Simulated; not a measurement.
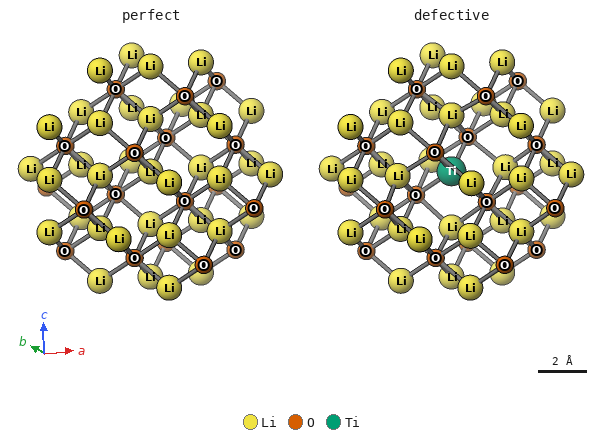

Left: perfect Li2O. Right: the same region with one point defect, after relaxing the atoms in a supercell of 96 sites. The picture is a ball-and-stick view of the atoms within 5.4 Å of one point, in a slice 5.0 Å thick across the line of sight, seen slightly off an axis.

Method: DFT, PBEsol, PAW, plane waves. Settings: plane-wave cutoff 420 eV; k-point mesh 1 × 1 × 1; mesh shifted by (0.25, 0.25, 0.25); collinear spin. Fermi-Dirac smearing of 0.01 eV. A uniform background neutralises the charged cell. The axes drawn are those of the host's conventional cell.

Question: Which defect is it?

Answer: A lithium atom is replaced by titanium.

The charge state of the cell is +1.

Question: What does the relaxation do around it?

Answer: In the host the Li atom has 4 O at 1.98 Å, 6 Li at 2.29 Å; the Ti atom ends with 4 O at 2.02 to 2.04 Å. Of the host's atoms, a lithium atom moves furthest from its site, by 0.16 Å. The cell's net moment is 2.00 μB.

Limits of the set-up: the cell is charged, on a uniform background, and energies carry no finite-size correction.

Timing: the PBEsol relaxation behind this (96 atoms in its input) took 7.2 s of wall time on one NVIDIA GB200 GPU, with 8 threads of Arm Neoverse V2. The machine was shared with other jobs. The program was a development build.
